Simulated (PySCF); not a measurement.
# Single-point calculation of AlHOF

- system: AlHOF, multiplicity 2, SMILES [O][AlH][F]
- method: RPA/STO-6G, UHF (PySCF 2.14.0)

The geometry comes from this level: PBE0-D4/def2-TZVP.

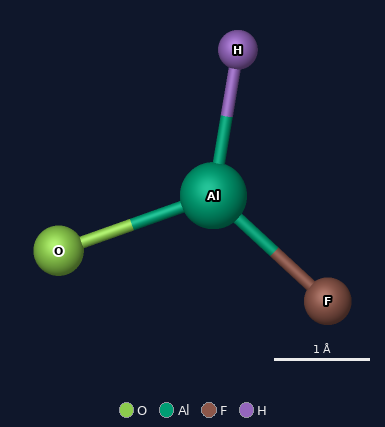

*The input geometry (ball-and-stick view, seen at a tilt). Sticks mark near contacts.*

Input (calc.py):
```python
# [O][AlH][F]
from pyscf import gto
from pyscf.gw.urpa import URPA

system = gto.Mole()
system.atom = 'mol.xyz'
system.basis = 'sto-6g'
system.verbose = 3
system.max_memory = 1860
system.charge = 0
system.spin = 1
system.build()

mf = system.UHF()
mf.conv_tol = 1e-10
mf.kernel()
if not mf.converged:
    mf = mf.newton().run(mf.mo_coeff, mf.mo_occ)

rpa = URPA(mf, frozen=7)
rpa.kernel()
e_exx = mf.e_tot
e_final = e_exx + rpa.e_corr
print('E(%s) = %.9f' % ('RPA', e_final))
```

File mol.xyz:
```
4

O     -0.128300    -1.061600     1.299400
Al     0.038200     0.026100    -0.037000
F     -1.126500    -0.010300    -1.192200
H      1.272100     0.985600    -0.090400
```

Hardware: 1 thread of Arm Neoverse V1, 24 GiB of memory available, shared host.

Command:
```bash
OMP_NUM_THREADS=1 python calc.py
```

The program's output:
```
WARN: HOMO -0.403508503421943 >= LUMO -0.403508503421943

converged SCF energy = -415.121612403924  <S^2> = 0.75567704  2S+1 = 2.005669

WARN: Even tempered Gaussians are generated as DF auxbasis for  F O Al H

E(URPA) = -415.199748541224  E_corr = -0.0784859914371208  E_hf = -415.121262549787
E(RPA) = -415.200098395
```

Results in brief:

- outcome: converged
- total energy: −415.200098 hartree
- SCF energy: −415.121612 hartree
- correlation energy: −0.078486 hartree
- basis functions: 20
- ⟨S²⟩: 0.756
- wall time: 1.2 s
- peak memory: 0.12 GiB
